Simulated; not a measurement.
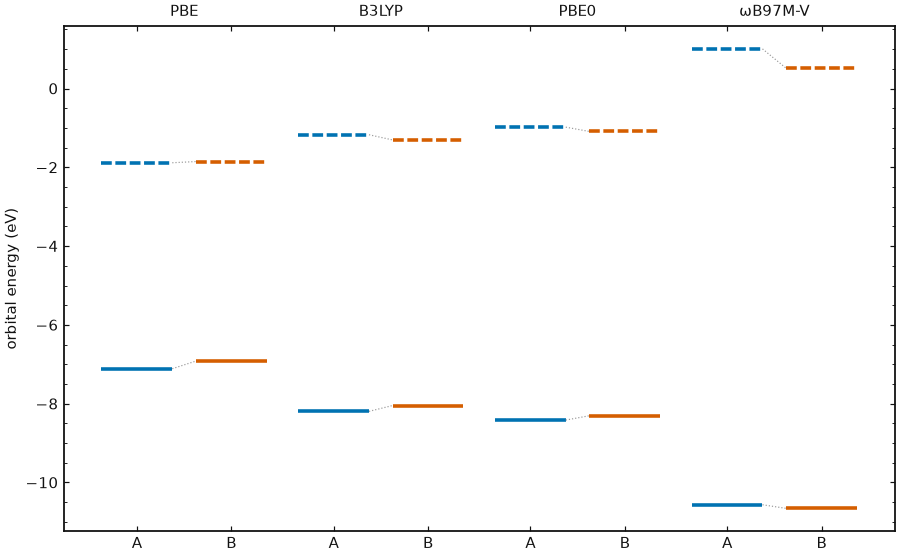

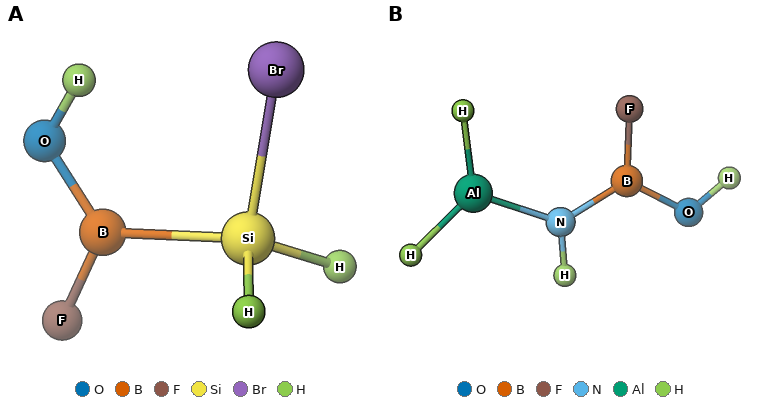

One change: A, BSiH₃OBrF (SMILES OB(F)[SiH2]Br), becomes B, AlBNH₄OF (SMILES OB(F)[NH][AlH2]). SiH₂Br (bound through Si) on B is replaced by AlNH₃ (bound through N). HOMO (solid) and LUMO (dashed) computed in def2-TZVPP at PBE0-D4/def2-TZVP geometries, both minima by their frequencies, gas phase. Empty levels above zero depend strongly on the basis.

What does the change do to HOMO and LUMO?

PBE: the HOMO rises by 0.19 eV, the LUMO rises by 0.03 eV, and the separation goes from 5.23 to 5.06 eV. B3LYP: the HOMO rises by 0.15 eV, the LUMO falls by 0.13 eV, and the separation goes from 7.02 to 6.74 eV. PBE0: the HOMO rises by 0.11 eV, the LUMO falls by 0.11 eV, and the separation goes from 7.44 to 7.22 eV. ωB97M-V: the HOMO falls by 0.09 eV, the LUMO falls by 0.49 eV, and the separation goes from 11.57 to 11.17 eV.

Do the functionals agree on the effect?

Not on every direction; the HOMO shift lies between −0.09 and 0.19 eV and the LUMO shift between −0.49 and 0.03 eV, while the separations themselves differ by up to 6.3 eV between functionals.

Caveats: one conformer of each flexible molecule.
